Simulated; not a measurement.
# Te on Sr(100): the work function

The potential energy of an electron, averaged over planes parallel to the surface, for a clean slab of Sr(100) and one with Te on its upper face (PBE). Zero is each slab's Fermi level.

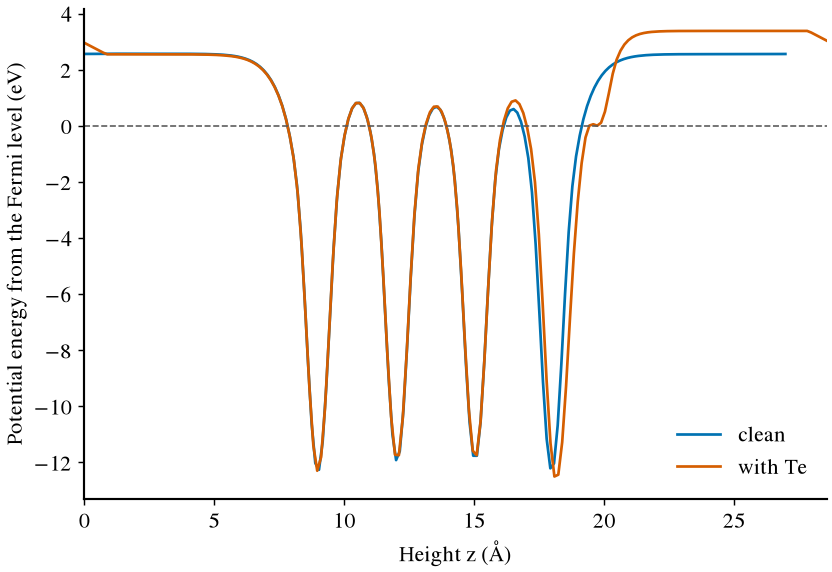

There is one Te atom to 37.0 Å² of surface. Te raises the work function of the covered face from 2.55 to 3.38 eV; the bare lower face of the same slab stays at 2.55 eV. A rise means that the layer carries a dipole with its negative end outwards, of 0.17 e Å for each adsorbate. The slopes at the cell's edges are the counter-step of the dipole correction.

Values given without a source come from calculations.

What the underlying runs cost (PBE, cutoff 420 eV), all on 4 threads of Arm Neoverse V2, shared host:

| run | formula | atoms | k-mesh | wall time |
| --- | --- | --- | --- | --- |
| relaxation of atoms | Sr | 4 | 7×7×1 | 8.9 s |
| relaxation of atoms and DOS | Sr8Te | 18 | 4×4×1 | 3.6 min |
